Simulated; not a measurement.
# Zn2PCl: optical response

The task, for Zn2PCl: relax the cell, tighten the relaxation for response calculations, get the dielectric function and estimate band transport.

Program: an electronic-structure code. Level of theory: DFT PBEsol, scalar-relativistic, plane waves, PAW. These are calculated values, not measurements.

## (1) The system as given

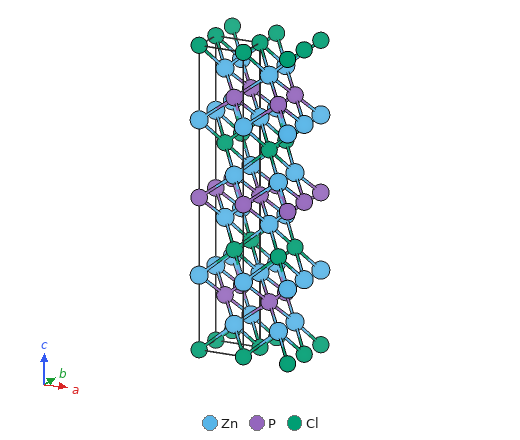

The starting structure, seen slightly off an axis (zinc blue, phosphorus purple, chlorine teal). 2×2×1 cells are drawn. Atoms on the faces are drawn again on the opposite ones. The cell drawn here is the conventional one.

Coordinates:

```
CELL_PARAMETERS angstrom
1.77630 1.02555 5.80722
-1.77630 1.02555 5.80722
0.00000 -2.05110 5.80722
ATOMIC_POSITIONS crystal
Zn 0.24500 0.24500 0.24500
Zn 0.75500 0.75500 0.75500
P 0.50000 0.50000 0.50000
Cl 0.00000 0.00000 0.00000
```

This is a trial structure built by rule; it need not be a known or stable form of this composition.

## (2) Quick check of gap, pressure and forces

Input file input.yaml:

```yaml
crystal:
  lattice:
    - [1.7763031505, 1.0255491021, 5.8072206573]
    - [-1.7763031505, 1.0255491021, 5.8072206573]
    - [0.0, -2.0510982042, 5.8072206573]
  atoms:
    - { symbol: Zn, position: [0.245, 0.245, 0.245] }
    - { symbol: Zn, position: [0.755, 0.755, 0.755] }
    - { symbol: P, position: [0.5, 0.5, 0.5] }
    - { symbol: Cl, position: [0.0, 0.0, 0.0] }
basis:
  ecutwfc: 420
kpoints:
  mp_grid: { grid: [6, 6, 6] }
hamiltonian:
  xc: pbesol
scf:
  occupations: { method: gaussian, width: 0.1 }
output:
  forces: true
  stress: true
  eigenvalues: true
```

Output, shortened:

```text
Warning: RAYON_NUM_THREADS=1 ignored (pool sized by the plan → 1); use --threads N
[...]
Pseudopotentials: kind: paw
Pseudopotential: Zn, paw, valence charge 12, recommended cutoff 420 eV (normal), Zn.paw
Pseudopotential: P, paw, valence charge 5, recommended cutoff 420 eV (normal), P.paw
Pseudopotential: Cl, paw, valence charge 7, recommended cutoff 420 eV (normal), Cl.paw
Functional definition: PBEsol
[...]
Crystal: 4 atoms, lattice volume = 63.474 Å³
Basis set: ecut = 420 eV, 1219 PW (Γ), FFT grids on a1−a3, a2−a3, a3, exchange–correlation on 48×48×90 points (8 copies of the dense FFT grid, shifted against one another)
Bands: 22, of which v1, the nominal top of the filled ones, is band 18 counted from 1 (17 counted from 0)
[...]
Entropy (-TS):   -0.007489 eV (-1.872 meV/atom)
Fermi energy:    10.084115 eV
[...]
--- Forces (eV/Å), atoms counted from 1 ---
  atom   1  Zn     0.00000000     0.00000000    -1.36285097
  atom   2  Zn     0.00000000    -0.00000000     1.36285097
  atom   3  P      0.00000000     0.00000000    -0.00000000
  atom   4  Cl     0.00000000     0.00000000     0.00000000
[...]
--- Stress (GPa, compression-positive) ---
        5.151396      -0.000000       0.000000
       -0.000000       5.151396      -0.000000
       -0.000000      -0.000000       6.912366
  P = ⅓ Tr σ = 5.7384 GPa (57.384 kbar)
--- Band table (eV; the first three rows and the last of 32) ---
  k-point 0: bands = ["-8.1290", "-1.9720", "1.1431", "2.0778", "2.0778", "2.5129", "2.5129", "2.5315", "2.5426", "2.5426", "2.7264", "2.7264", "3.1269", "5.6609", "5.6609", "7.8130", "9.9114", "10.7497", "10.7497", "13.8887", "14.2040", "14.2040"]
[...]
```

Wall time 1.6 s (1 thread of an x86-64 CPU, shared host); peak memory 0.39 GiB.

Read-out: pressure 5.7 GPa, largest force 1.36 eV/Å, gap on this mesh none (metal). Stress or forces are large, so a loose relaxation on a coarse mesh comes first.

## (3) A loose first relaxation

input.yaml: that of step 2 with these lines changed.

```diff
@@ -22 +22,6 @@
   eigenvalues: true
+relax:
+  adjacent_minimum: "off"
+  f_tol: 0.05
+  max_steps: 80
+  cell: { stress_tol: 0.5 }
```

Output:

```text
Warning: RAYON_NUM_THREADS=1 ignored (pool sized by the plan → 1); use --threads N
basis.fft_grid_basis auto: the FFT boxes are laid along the combinations [[1, 0, -1], [0, 1, -1], [0, 0, 1]] of the cell's own vectors, 3.553, 3.553 and 6.159 Å long. The dense box has 24×24×45 points. Along the cell's own vectors, as sized, it would have 45×45×45, 3.52 times as many. Of the 12 symmetry operations that the crystal satisfies within crystal.symmetry.tolerance (time reversal apart; of a slab, those that keep its plane) the dense box along the cell's own vectors carries 12, and the one as laid loses 8 of those. basis.fft_grid_basis: typed keeps the cell's own vectors: state it where this run's energies or levels are differenced outside the engine with another run's, or held beside a run that keeps those vectors.
Engine: dft, x86_64-unknown-linux-gnu
[... 5 set-up lines as earlier in the session ...]
  exchange = pbesol_x
  correlation = pbesol_c
Crystal: 4 atoms, lattice volume = 63.474 Å³
Basis set: ecut = 420 eV, 1219 PW (Γ), FFT grids on a1−a3, a2−a3, a3, exchange–correlation on 48×48×90 points (8 copies of the dense FFT grid, shifted against one another)
Bands: 22, of which v1, the nominal top of the filled ones, is band 18 counted from 1 (17 counted from 0)
Symmetry: 12 space group operations
Space group: R-3m (ITA 166), of the structure as read, at distance tolerance 4.0e-5 Å
k-points: 32 of 216
Non-local potential: Zn, projectors of the file, l = 0: 2, l = 1: 2, l = 2: 3, l = 3: 1
Non-local potential: P, projectors of the file, l = 0: 2, l = 1: 2, l = 2: 2
Non-local potential: Cl, projectors of the file, l = 0: 2, l = 1: 2, l = 2: 2
PAW form: soft (Blöchl's): semilocal exchange-correlation on the pseudo side does not see the compensation charge
PAW frozen core: Zn, regenerated for the run's functional, and the local potential with it (the file was generated under x = pbe(κ = 0.804, μ = 0.2195149727645171), c = pbe(β = 0.06672455060314922))
PAW frozen core: P, regenerated for the run's functional, and the local potential with it (the file was generated under x = pbe(κ = 0.804, μ = 0.2195149727645171), c = pbe(β = 0.06672455060314922))
PAW frozen core: Cl, regenerated for the run's functional, and the local potential with it (the file was generated under x = pbe(κ = 0.804, μ = 0.2195149727645171), c = pbe(β = 0.06672455060314922))
PAW one-centre angular grid: Zn, 590 points (default); XC on 64 Gauss nodes
PAW one-centre angular grid: P, 110 points (default); XC on 64 Gauss nodes
PAW one-centre angular grid: Cl, 110 points (default); XC on 64 Gauss nodes
Initial density: superposition of atomic densities (neutral atoms: chi_scale 0, normalization atom), corrected by the library's trained network
Initial wavefunctions: pseudopotential atomic-orbital guess
Functional: x = pbesol(κ = 0.804, μ = 0.12345679012345678), c = pbesol(β = 0.046)
SCF iter   1: F=—  HF=-8363.502672 eV  |F-HF|=—  |Δ(HF+E_count)|=         —  Δρ=1.02e-2  dr2=8.50e-2  ethr=1.77e-3  ⟨swp⟩=5.9  Hψ=3433  notcnv=0
preconditioner: auto → none  [insulator: Δε(μ)=0.236 eV  Ē_g=10.539 eV  σ=0.100 eV  W_gap=0.68  n_scr=16 (ndim 8)  ℏωp=28.0 eV  f_vac=0.000  D(μ)=1.40/eV (n_scr^D=2)  ε∞_Penn≈8.0]
SCF iter   2: F=—  HF=-8363.483609 eV  |F-HF|=—  |Δ(HF+E_count)|=   1.91e-2  Δρ=2.90e-3  dr2=7.64e-3  ethr=2.36e-4  ⟨swp⟩=2.1  Hψ=1539  notcnv=0  defer=5
SCF iter   3: F=—  HF=-8363.481191 eV  |F-HF|=—  |Δ(HF+E_count)|=   2.42e-3  Δρ=2.73e-3  dr2=2.46e-3  ethr=2.12e-5  ⟨swp⟩=2.0  Hψ=1234  notcnv=0  defer=5
SCF iter   4: F=—  HF=-8363.480572 eV  |F-HF|=—  |Δ(HF+E_count)|=   6.19e-4  Δρ=4.59e-4  dr2=1.10e-4  ethr=6.83e-6  ⟨swp⟩=2.0  Hψ=1130  notcnv=0  defer=5
SCF iter   5: F=—  HF=-8363.480564 eV  |F-HF|=—  |Δ(HF+E_count)|=   7.97e-6  Δρ=2.00e-4  dr2=1.17e-5  ethr=3.04e-7  ⟨swp⟩=2.0  Hψ=1173  notcnv=0  defer=5
SCF iter   6: F=—  HF=-8363.480566 eV  |F-HF|=—  |Δ(HF+E_count)|=   1.34e-6  Δρ=2.16e-5  dr2=1.23e-7  ethr=3.24e-8  ⟨swp⟩=3.0  Hψ=1287  notcnv=0  defer=5
SCF iter   7: F=-8363.480566 eV  HF=-8363.480566 eV  |F-HF|=1.06e-10  |Δ(HF+E_count)|=   2.55e-8  Δρ=3.81e-6  dr2=3.85e-9  ethr=2.78e-10  ⟨swp⟩=6.5  Hψ=3303  notcnv=0
SCF 1 converged in 7 iterations: F = -8363.480566 eV  dr2 = 3.85e-9
relax step   1: F+E_penalty+E_count = -8363.48056559 eV  Δ(F+E_penalty+E_count) = +0.000e0 eV  max|allowed force component| = 1.363e0 eV/Å  Δτ_max = 0.0000 Å  P = +5.738 GPa  Ω = 63.474 Å³  (7 SCF iters, dr2 threshold 1.00e-7 eV, accepted)
Crystal: 4 atoms, lattice volume = 67.046 Å³
Basis set: ecut = 420 eV, 1285 PW (Γ), FFT grids on a1−a3, a2−a3, a3, exchange–correlation on 48×48×90 points (8 copies of the dense FFT grid, shifted against one another)
Initial density: handed on by an earlier stage of this run
Initial wavefunctions: those handed on with the density
iter 1 solved again at ethr=2.15e-4 eV; its pass at ethr=3.10e-3 eV (dr2=7.72e-2 eV) is discarded
SCF iter   1: F=—  HF=-8363.826901 eV  |F-HF|=—  |Δ(HF+E_count)|=         —  Δρ=1.17e-2  dr2=7.78e-2  ethr=2.15e-4  ⟨swp⟩=1.2  Hψ=4325  notcnv=0
preconditioner: auto → Kerker (q_TF=auto, 2.460 Å⁻¹)  [metal: Δε(μ)=0.032 eV  Ē_g=10.430 eV  σ=0.100 eV  W_gap=0.18  n_scr=22 (ndim 8)  ℏωp=27.2 eV  f_vac=0.000  D(μ)=2.66/eV (n_scr^D=28)]
SCF iter   2: F=—  HF=-8363.804643 eV  |F-HF|=—  |Δ(HF+E_count)|=   2.23e-2  Δρ=6.19e-3  dr2=2.85e-2  ethr=2.15e-4  ⟨swp⟩=1.5  Hψ=809  notcnv=0
SCF iter   3: F=—  HF=-8363.795064 eV  |F-HF|=—  |Δ(HF+E_count)|=   9.58e-3  Δρ=1.49e-3  dr2=4.76e-3  ethr=7.92e-5  ⟨swp⟩=2.8  Hψ=1277  notcnv=0
SCF iter   4: F=—  HF=-8363.794293 eV  |F-HF|=—  |Δ(HF+E_count)|=   7.70e-4  Δρ=1.07e-3  dr2=7.73e-4  ethr=1.32e-5  ⟨swp⟩=2.0  Hψ=1267  notcnv=0
SCF iter   5: F=—  HF=-8363.793914 eV  |F-HF|=—  |Δ(HF+E_count)|=   3.79e-4  Δρ=5.51e-4  dr2=1.89e-4  ethr=2.15e-6  ⟨swp⟩=2.0  Hψ=1220  notcnv=0  defer=1
SCF iter   6: F=—  HF=-8363.793890 eV  |F-HF|=—  |Δ(HF+E_count)|=   2.41e-5  Δρ=1.82e-4  dr2=2.80e-5  ethr=5.25e-7  ⟨swp⟩=2.0  Hψ=1093  notcnv=0  defer=1
SCF iter   7: F=—  HF=-8363.793890 eV  |F-HF|=—  |Δ(HF+E_count)|=   3.75e-7  Δρ=4.70e-5  dr2=2.56e-6  ethr=7.78e-8  ⟨swp⟩=2.6  Hψ=1366  notcnv=0  defer=1
SCF iter   8: F=-8363.793890 eV  HF=-8363.793890 eV  |F-HF|=6.25e-8  |Δ(HF+E_count)|=   3.21e-7  Δρ=1.48e-5  dr2=2.12e-7  ethr=1.11e-9  ⟨swp⟩=4.8  Hψ=3893  notcnv=0
SCF 2 converged in 8 iterations: F = -8363.793890 eV  dr2 = 2.12e-7
relax step   2: F+E_penalty+E_count = -8363.79389009 eV  Δ(F+E_penalty+E_count) = -3.133e-1 eV  max|allowed force component| = 7.143e-1 eV/Å  Δτ_max = 0.1121 Å  P = +1.965 GPa  Ω = 67.046 Å³  energy of the carried Pulay correction = -1.693e-3 eV  (8 SCF iters, dr2 threshold 4.00e-7 eV, accepted)
Crystal: 4 atoms, lattice volume = 69.816 Å³
Basis set: ecut = 420 eV, 1381 PW (Γ), FFT grids on a1−a3, a2−a3, a3, exchange–correlation on 48×48×90 points (8 copies of the dense FFT grid, shifted against one another)
iter 1 solved again at ethr=3.05e-4 eV; its pass at ethr=3.10e-3 eV (dr2=1.10e-1 eV) is discarded
SCF iter   1: F=—  HF=-8363.968994 eV  |F-HF|=—  |Δ(HF+E_count)|=         —  Δρ=1.40e-2  dr2=1.10e-1  ethr=3.05e-4  ⟨swp⟩=1.0  Hψ=4798  notcnv=0
preconditioner: auto → Resta (q_TF=auto, 2.443 Å⁻¹)  ε∞=7.7  [insulator: Δε(μ)=0.399 eV  Ē_g=10.284 eV  σ=0.100 eV  W_gap=0.65  n_scr=22 (ndim 8)  ℏωp=26.7 eV  f_vac=0.002  D(μ)=0.53/eV (n_scr^D=2)  ε∞_Penn≈7.7]
SCF iter   2: F=—  HF=-8363.933733 eV  |F-HF|=—  |Δ(HF+E_count)|=   3.53e-2  Δρ=7.34e-3  dr2=3.28e-2  ethr=3.05e-4  ⟨swp⟩=2.5  Hψ=931  notcnv=0
SCF iter   3: F=—  HF=-8363.921575 eV  |F-HF|=—  |Δ(HF+E_count)|=   1.22e-2  Δρ=1.39e-3  dr2=3.87e-3  ethr=9.11e-5  ⟨swp⟩=2.1  Hψ=1483  notcnv=0
SCF iter   4: F=—  HF=-8363.921305 eV  |F-HF|=—  |Δ(HF+E_count)|=   2.70e-4  Δρ=1.98e-3  dr2=1.62e-3  ethr=1.08e-5  ⟨swp⟩=2.1  Hψ=1329  notcnv=0
SCF iter   5: F=—  HF=-8363.920416 eV  |F-HF|=—  |Δ(HF+E_count)|=   8.89e-4  Δρ=2.97e-4  dr2=9.48e-5  ethr=4.51e-6  ⟨swp⟩=2.1  Hψ=1239  notcnv=0
SCF iter   6: F=—  HF=-8363.920416 eV  |F-HF|=—  |Δ(HF+E_count)|=   1.47e-8  Δρ=1.26e-4  dr2=1.35e-5  ethr=2.63e-7  ⟨swp⟩=2.0  Hψ=1217  notcnv=0
SCF iter   7: F=—  HF=-8363.920422 eV  |F-HF|=—  |Δ(HF+E_count)|=   6.05e-6  Δρ=3.25e-5  dr2=9.93e-7  ethr=3.75e-8  ⟨swp⟩=2.0  Hψ=1205  notcnv=0
SCF iter   8: F=-8363.920423 eV  HF=-8363.920423 eV  |F-HF|=5.02e-10  |Δ(HF+E_count)|=   4.90e-7  Δρ=6.09e-6  dr2=2.84e-8  ethr=1.11e-9  ⟨swp⟩=7.1  Hψ=3570  notcnv=0
SCF 3 converged in 8 iterations: F = -8363.920423 eV  dr2 = 2.84e-8
relax step   3: F+E_penalty+E_count = -8363.92042284 eV  Δ(F+E_penalty+E_count) = -1.265e-1 eV  max|allowed force component| = 8.812e-2 eV/Å  Δτ_max = 0.1418 Å  P = +0.615 GPa  Ω = 69.816 Å³  energy of the carried Pulay correction = -2.943e-3 eV  (8 SCF iters, dr2 threshold 4.00e-7 eV, accepted)
Crystal: 4 atoms, lattice volume = 70.223 Å³
Basis set: ecut = 420 eV, 1387 PW (Γ), FFT grids on a1−a3, a2−a3, a3, exchange–correlation on 48×48×90 points (8 copies of the dense FFT grid, shifted against one another)
iter 1 solved again at ethr=2.85e-6 eV; its pass at ethr=3.10e-3 eV (dr2=1.03e-3 eV) is discarded
SCF iter   1: F=—  HF=-8363.925679 eV  |F-HF|=—  |Δ(HF+E_count)|=         —  Δρ=1.45e-3  dr2=9.79e-4  ethr=2.85e-6  ⟨swp⟩=2.3  Hψ=4586  notcnv=0
preconditioner: auto → Resta (q_TF=auto, 2.441 Å⁻¹)  ε∞=7.7  [insulator: Δε(μ)=0.299 eV  Ē_g=10.282 eV  σ=0.100 eV  W_gap=0.55  n_scr=22 (ndim 8)  ℏωp=26.6 eV  f_vac=0.000  D(μ)=0.40/eV (n_scr^D=0)  ε∞_Penn≈7.7]
SCF iter   2: F=—  HF=-8363.925425 eV  |F-HF|=—  |Δ(HF+E_count)|=   2.54e-4  Δρ=7.25e-4  dr2=2.17e-4  ethr=2.72e-6  ⟨swp⟩=2.5  Hψ=1213  notcnv=0
SCF iter   3: F=—  HF=-8363.925378 eV  |F-HF|=—  |Δ(HF+E_count)|=   4.70e-5  Δρ=2.99e-4  dr2=4.40e-5  ethr=6.02e-7  ⟨swp⟩=2.0  Hψ=1209  notcnv=0
SCF iter   4: F=—  HF=-8363.925360 eV  |F-HF|=—  |Δ(HF+E_count)|=   1.80e-5  Δρ=8.69e-5  dr2=7.05e-6  ethr=1.22e-7  ⟨swp⟩=2.0  Hψ=1203  notcnv=0
SCF iter   5: F=-8363.925360 eV  HF=-8363.925360 eV  |F-HF|=1.19e-8  |Δ(HF+E_count)|=   2.02e-7  Δρ=1.92e-5  dr2=3.11e-7  ethr=1.11e-9  ⟨swp⟩=5.3  Hψ=4423  notcnv=0
SCF 4 converged in 5 iterations: F = -8363.925360 eV  dr2 = 3.11e-7
relax step   4: F+E_penalty+E_count = -8363.92536022 eV  Δ(F+E_penalty+E_count) = -4.937e-3 eV  max|allowed force component| = 7.606e-3 eV/Å  Δτ_max = 0.0129 Å  P = +0.132 GPa  Ω = 70.223 Å³  energy of the carried Pulay correction = -3.123e-3 eV  (5 SCF iters, dr2 threshold 4.00e-7 eV, accepted)
Basis set: ecut = 420 eV, 1387 PW (Γ), FFT grids on a1−a3, a2−a3, a3, exchange–correlation on 50×50×90 points (8 copies of the dense FFT grid, shifted against one another)
Initial wavefunctions: pseudopotential atomic-orbital guess (no wavefunctions were taken with the density)
iter 1 solved again at ethr=2.11e-7 eV; its pass at ethr=3.10e-3 eV (dr2=7.61e-5 eV) is discarded
SCF iter   1: F=—  HF=-8363.927803 eV  |F-HF|=—  |Δ(HF+E_count)|=         —  Δρ=8.32e-4  dr2=1.36e-5  ethr=2.11e-7  ⟨swp⟩=3.2  Hψ=5476  notcnv=0
preconditioner: auto → Resta (q_TF=auto, 2.441 Å⁻¹)  ε∞=7.7  [insulator: Δε(μ)=0.309 eV  Ē_g=10.276 eV  σ=0.100 eV  W_gap=0.55  n_scr=22 (ndim 8)  ℏωp=26.6 eV  f_vac=0.000  D(μ)=0.41/eV (n_scr^D=0)  ε∞_Penn≈7.7]
SCF iter   2: F=—  HF=-8363.928940 eV  |F-HF|=—  |Δ(HF+E_count)|=   1.14e-3  Δρ=4.58e-4  dr2=1.55e-5  ethr=3.77e-8  ⟨swp⟩=2.0  Hψ=1231  notcnv=0
SCF iter   3: F=—  HF=-8363.929243 eV  |F-HF|=—  |Δ(HF+E_count)|=   3.03e-4  Δρ=1.77e-4  dr2=8.36e-7  ethr=3.77e-8  ⟨swp⟩=2.1  Hψ=1085  notcnv=0
SCF iter   4: F=—  HF=-8363.929311 eV  |F-HF|=—  |Δ(HF+E_count)|=   6.78e-5  Δρ=1.13e-5  dr2=2.32e-8  ethr=2.32e-9  ⟨swp⟩=2.0  Hψ=1222  notcnv=0
SCF iter   5: F=—  HF=-8363.929311 eV  |F-HF|=—  |Δ(HF+E_count)|=   2.23e-7  Δρ=4.11e-6  dr2=5.27e-9  ethr=1.11e-11  ⟨swp⟩=6.6  Hψ=3608  notcnv=0
SCF iter   6: F=-8363.929311 eV  HF=-8363.929311 eV  |F-HF|=1.08e-9  |Δ(HF+E_count)|=   1.14e-8  Δρ=9.93e-7  dr2=3.74e-10  ethr=1.11e-11  ⟨swp⟩=4.7  Hψ=2523  notcnv=0
SCF 5 converged in 6 iterations: F = -8363.929311 eV  dr2 = 3.74e-10
relax step   5: F+E_penalty+E_count = -8363.92931132 eV  Δ(F+E_penalty+E_count) = -3.951e-3 eV  max|allowed force component| = 1.008e-2 eV/Å  Δτ_max = 0.0000 Å  P = +0.160 GPa  Ω = 70.223 Å³  stress off target by 1.95e-1 GPa  SCF on the basis re-selected at this cell (its energy is not comparable with the rows above)  (6 SCF iters)
basis re-selected at this cell: Δ(F+E_penalty+E_count) = -3.951e-3 eV, ΔP = +0.028 GPa vs the last step (what re-selecting the basis moved, of the pressure what is left beyond the Pulay correction that the steps carried, after the strain that the cell walked since its last selection, with what the two solves' SCF thresholds leave and, on support functions, any second-order correction that the steps lacked; it is no measure of the basis error at this ecutwfc). The dense FFT grid was sized anew with the basis: this SCF ran on 25×25×45 points, the steps before it on 24×24×45, so part of this shift can come from that change (see relax.cell in the input reference). This SCF's stress stands 1.95e-1 GPa from its target on what of the cell is left free (relax.cell.stress_tol is 5.00e-1 GPa) and its largest allowed force component is 1.01e-2 eV/Å (relax.f_tol is 5.00e-2 eV/Å): within both
SCF converged after 6 iterations
Free energy (F): -8363.929311 eV
Harris-Foulkes:  -8363.929311 eV  (|F-HF|=1.08e-9)
Internal energy: -8363.927266 eV  (E = F + TS)
E sigma→0 (E₀):  -8363.928289 eV
Entropy (-TS):   -0.002045 eV (-0.511 meV/atom)
Fermi energy:    8.303423 eV
--- Per-component energies (eV) ---
  E_band       = 52.892060
  E_kinetic    = 493.474407
  E_local      = -3861.392863  (includes V_loc(G=0)·N_el)
  E_nonlocal   = 1295.522900
  E_hartree    = 1605.681478
  E_xc         = -437.829152
  E_vxc        = -286.427359  (∫ρ·V_xc dr)
  E_paw        = -4779.081110  (= ΣΔE_a)
  E_vpaw       = -799.647825  (= ΣTr[D̂ρ^β])
  E_aug_tail   = -0.000640  (compensation charges beyond the density's cutoff)
  E_ewald      = -2682.021525
  E_core_change = 1.719238  (= ΣΔE_core)
  E_smearing   = -0.002045  (= −TS)
  E_closure    = 0.000000  (closes the sum)
  Σ components = -8363.929311   (vs F -8363.929311, Δ=0.00e0)
--- Forces (eV/Å), atoms counted from 1 ---
  atom   1  Zn    -0.00000000     0.00000000    -0.01007579
  atom   2  Zn     0.00000000    -0.00000000     0.01007579
  atom   3  P      0.00000000     0.00000000     0.00000000
  atom   4  Cl     0.00000000     0.00000000    -0.00000000
  max |Σ_I F_I| component: 3.90e-18 eV/Å
--- Stress (GPa, compression-positive) ---
        0.195368       0.000000      -0.000000
        0.000000       0.195368      -0.000000
       -0.000000      -0.000000       0.088704
  P = ⅓ Tr σ = 0.1598 GPa (1.598 kbar)
--- Band table (eV; the first three rows and the last of 32) ---
  k-point 0: bands = ["-8.0962", "-3.7707", "0.3242", "0.6198", "0.6198", "0.9154", "0.9154", "1.0229", "1.0229", "1.0748", "1.2112", "1.2112", "1.9136", "5.0778", "5.0778", "6.6268", "8.5079", "8.5079", "8.8327", "11.4208", "12.3736", "12.3736"]
  k-point 1: bands = ["-7.9797", "-3.5388", "0.4823", "0.6538", "0.6728", "0.8943", "0.9184", "0.9672", "1.0463", "1.0521", "1.2090", "1.2373", "2.1147", "4.2018", "4.9380", "6.2560", "6.6525", "7.8617", "10.0372", "10.9520", "13.1519", "13.4011"]
  k-point 2: bands = ["-7.7338", "-2.9364", "0.4981", "0.6946", "0.8069", "0.8930", "0.9541", "0.9659", "1.0809", "1.0999", "1.2054", "1.2890", "2.5939", "3.2116", "3.8611", "4.6767", "6.2612", "6.9793", "9.5139", "10.7651", "12.7060", "13.8883"]
  k-point 31: bands = ["-8.0526", "-4.0461", "0.6522", "0.6719", "0.6719", "0.9236", "0.9236", "0.9701", "0.9701", "1.0826", "1.1963", "1.1963", "3.2364", "3.9158", "5.0701", "5.0701", "8.4627", "8.4627", "11.4682", "11.6470", "12.7463", "12.9879"]
--- Relaxed structure (4 steps of the walk, 4 accepted, 1 SCFs on fresh bases) ---
  F+E_penalty+E_count = -8363.92931132 eV   max|allowed force component| = 1.008e-2 eV/Å   (the final SCF, on the basis selected at the relaxed cell)
  cell:  # Å, volume = 70.2233 Å³
    - [1.8421920293026295, 1.0635900640168554, 5.973390014887253]
    - [-1.8421920293026295, 1.0635900640168554, 5.973390014887253]
    - [8.153247009035512e-33, -2.1271801280337104, 5.973390014887253]
  atoms:
    - { symbol: Zn, position: [0.23116244770754707, 0.23116244770754707, 0.23116244770754704] }
    - { symbol: Zn, position: [0.7688375522924528, 0.7688375522924528, 0.7688375522924528] }
    - { symbol: P, position: [0.49999999999999994, 0.49999999999999994, 0.4999999999999999] }
    - { symbol: Cl, position: [-2.7410279621592225e-34, 1.0508876211849863e-35, 1.7239181731821795e-34] }
```

Wall time 8.2 s (1 thread of an x86-64 CPU, shared host); peak memory 0.41 GiB.

The steps of the relaxation:

```
step  energy from step 1 (eV/cell)  largest force component (eV/Å)  pressure (GPa)  volume (Å³)
   1                        0.0000                          1.3629            5.74        63.47
   2                       -0.3133                          0.7143            1.96        67.05
   3                       -0.4399                          0.0881            0.61        69.82
   4                       -0.4448                          0.0076            0.13        70.22
   5                       -0.4487                          0.0101            0.16        70.22
```

Step 1 is the start. Step 5 repeats the geometry before it on a plane-wave basis chosen anew for that cell, so its energy need not be comparable with the rows above.

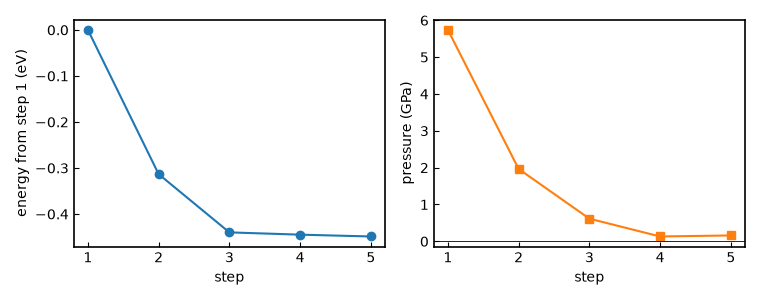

Energy and pressure along the relaxation.

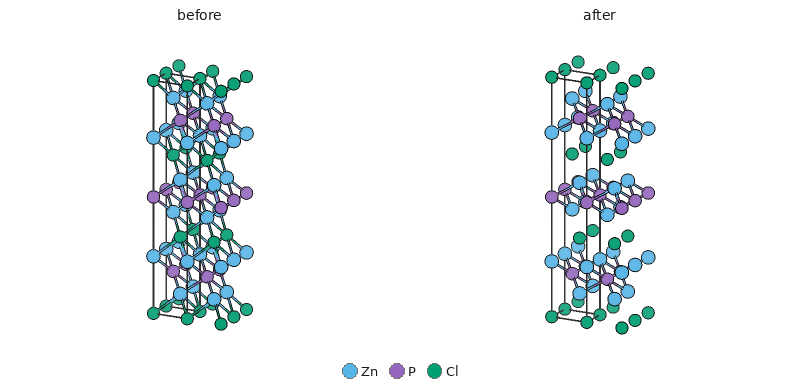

Before and after, at one scale.

Lengths and angles in the start's conventional setting:

|  | before | after | change |
| --- | --- | --- | --- |
| a (Å) | 3.553 | 3.684 | +3.7 % |
| b (Å) | 3.553 | 3.684 | +3.7 % |
| c (Å) | 17.422 | 17.920 | +2.9 % |
| volume (Å³/atom) | 15.87 | 17.56 | +10.6 % |
| shortest distance (Å) | 2.464 | 2.421 | -1.7 % |
| space group (0.01 Å) | R-3m | R-3m | same |

The run keeps the 12 symmetry operations of the start, so it could not have lowered the symmetry.

[end of part 1 of 4]
